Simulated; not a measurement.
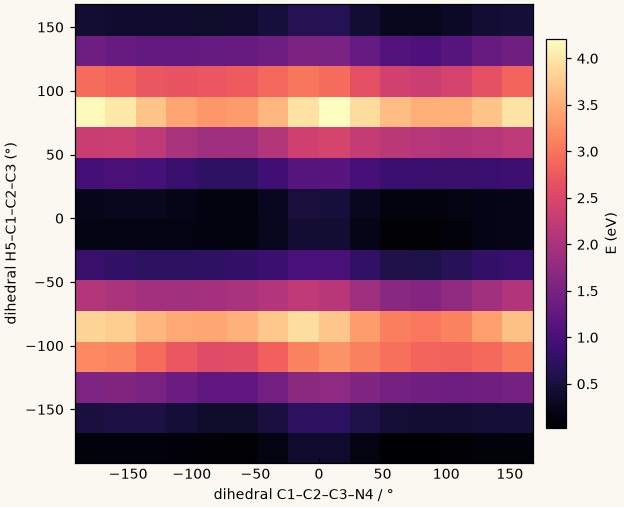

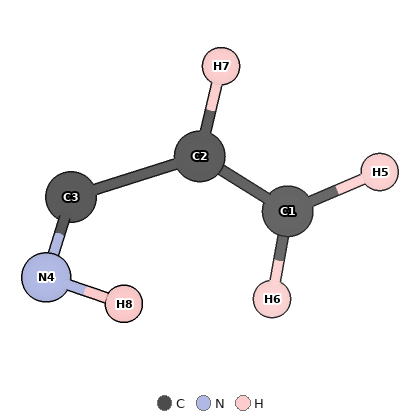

Energy landscape of C3H4N, charge −1. The first coordinate is: dihedral C1–C2–C3–N4; the second: dihedral H5–C1–C2–C3. Nothing is relaxed (all other coordinates rigid). The grid has 15 × 15 points. Points are written as (first, second). Energies are in eV, from the relaxed molecule at the same level. Energies and slopes of some neighbouring points disagree (a jump in structure or state, or too coarse a mesh). The dihedral twists a double bond; near 90° a spin-restricted reference is unreliable. The calculation used RHF/def2-SVPD.

The picture shows one coloured cell a grid point. The second picture is the structure at the lowest point.

Question: What does the map say about the system?

Answer: The lowest grid point is at (84°, −180°), 0.020 eV from the relaxed molecule at the same level. Some other grid points that lie below all their computed neighbours, which need not make them true minima: (84°, −12°) (0.028 eV higher); (−60°, −180°) (0.030 eV higher); (−180°, −180°) (0.09 eV higher). The highest grid point, (12°, 84°), lies 4.19 eV above the lowest.

The values on the grid:

| dihedral H5–C1–C2–C3 ↓, dihedral C1–C2–C3–N4 → | −180 | −156 | −132 | −108 | −84 | −60 | −36 | −12 | 12 | 36 | 60 | 84 | 108 | 132 | 156 |
| --- | --- | --- | --- | --- | --- | --- | --- | --- | --- | --- | --- | --- | --- | --- | --- |
| 156 | 0.42 | 0.38 | 0.37 | 0.37 | 0.36 | 0.37 | 0.46 | 0.63 | 0.65 | 0.42 | 0.26 | 0.24 | 0.32 | 0.42 | 0.45 |
| 132 | 1.39 | 1.31 | 1.26 | 1.26 | 1.28 | 1.31 | 1.39 | 1.54 | 1.52 | 1.28 | 1.08 | 1.05 | 1.15 | 1.30 | 1.40 |
| 108 | 2.93 | 2.84 | 2.72 | 2.68 | 2.70 | 2.77 | 2.87 | 3.01 | 2.92 | 2.61 | 2.38 | 2.32 | 2.43 | 2.64 | 2.85 |
| 84 | 4.17 | 4.01 | 3.70 | 3.42 | 3.29 | 3.34 | 3.58 | 3.96 | 4.21 | 3.91 | 3.63 | 3.50 | 3.52 | 3.69 | 3.98 |
| 60 | 2.31 | 2.32 | 2.19 | 2.00 | 1.87 | 1.89 | 2.09 | 2.37 | 2.44 | 2.28 | 2.16 | 2.10 | 2.07 | 2.10 | 2.19 |
| 36 | 0.95 | 1.00 | 0.96 | 0.85 | 0.74 | 0.75 | 0.91 | 1.15 | 1.15 | 0.98 | 0.87 | 0.84 | 0.84 | 0.85 | 0.89 |
| 12 | 0.22 | 0.25 | 0.25 | 0.20 | 0.14 | 0.14 | 0.27 | 0.48 | 0.47 | 0.27 | 0.15 | 0.14 | 0.17 | 0.19 | 0.21 |
| −12 | 0.18 | 0.16 | 0.16 | 0.16 | 0.14 | 0.14 | 0.24 | 0.43 | 0.43 | 0.21 | 0.06 | 0.05 | 0.12 | 0.18 | 0.20 |
| −36 | 0.82 | 0.76 | 0.74 | 0.74 | 0.75 | 0.78 | 0.86 | 1.01 | 1.00 | 0.76 | 0.58 | 0.57 | 0.66 | 0.79 | 0.85 |
| −60 | 2.09 | 2.00 | 1.93 | 1.92 | 1.95 | 2.00 | 2.09 | 2.21 | 2.15 | 1.87 | 1.66 | 1.62 | 1.73 | 1.92 | 2.07 |
| −84 | 3.85 | 3.78 | 3.58 | 3.45 | 3.44 | 3.53 | 3.73 | 3.93 | 3.72 | 3.35 | 3.10 | 3.03 | 3.13 | 3.38 | 3.66 |
| −108 | 3.18 | 3.13 | 2.93 | 2.70 | 2.56 | 2.59 | 2.81 | 3.12 | 3.27 | 3.11 | 2.96 | 2.86 | 2.83 | 2.89 | 3.04 |
| −132 | 1.55 | 1.59 | 1.51 | 1.36 | 1.24 | 1.25 | 1.43 | 1.68 | 1.72 | 1.56 | 1.46 | 1.41 | 1.39 | 1.40 | 1.46 |
| −156 | 0.50 | 0.54 | 0.53 | 0.45 | 0.36 | 0.35 | 0.50 | 0.73 | 0.73 | 0.55 | 0.44 | 0.42 | 0.42 | 0.44 | 0.46 |
| −180 | 0.11 | 0.12 | 0.13 | 0.10 | 0.05 | 0.05 | 0.16 | 0.37 | 0.38 | 0.17 | 0.03 | 0.02 | 0.07 | 0.11 | 0.12 |

Time for the 225 points that were run: 18 min on 1 thread of Arm Neoverse N1 (shared host).
